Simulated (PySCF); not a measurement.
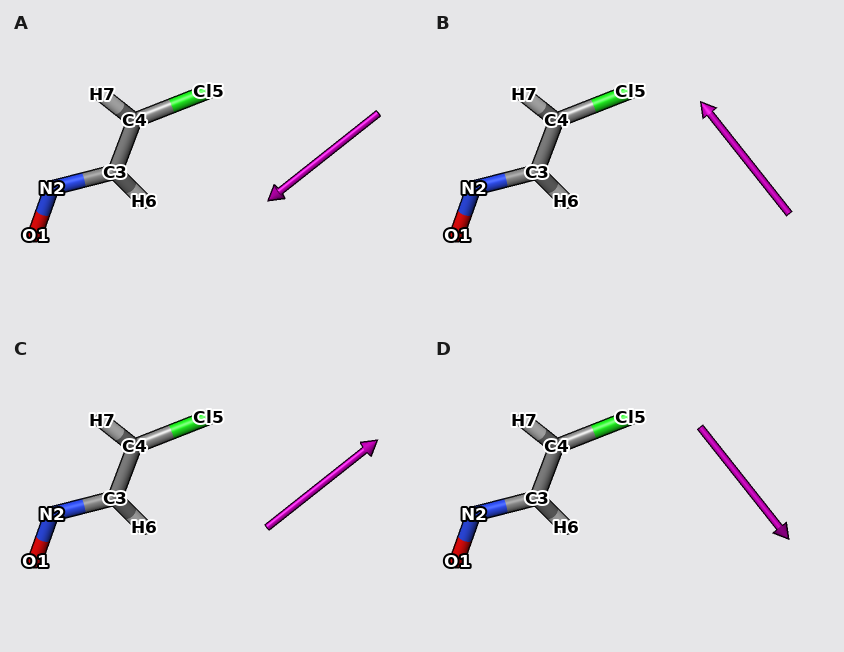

The same molecule four times, each with an arrow. The computed structure is the end point of a PBE0-D3(BJ)/def2-SVP optimisation. No frequency run is at hand to confirm it as a minimum. Properties computed with B3LYP/6-31G*, gas phase (PySCF 2.14.0).

Which arrow points along the dipole moment, from the negative to the positive end?

C. The dipole moment is 2.37 D; it points from the side of O1 to the side of Cl5 (the outermost atoms at the two ends).

The run warned: near a triplet instability: FC and SD terms are unreliable.

The B3LYP/6-31G* indirect spin-spin coupling run behind this (7 atoms in its input) needed 5.3 s on one thread of Arm Neoverse V2, with a peak memory of 0.44 GiB. The host was shared with other jobs, which can slow a run.
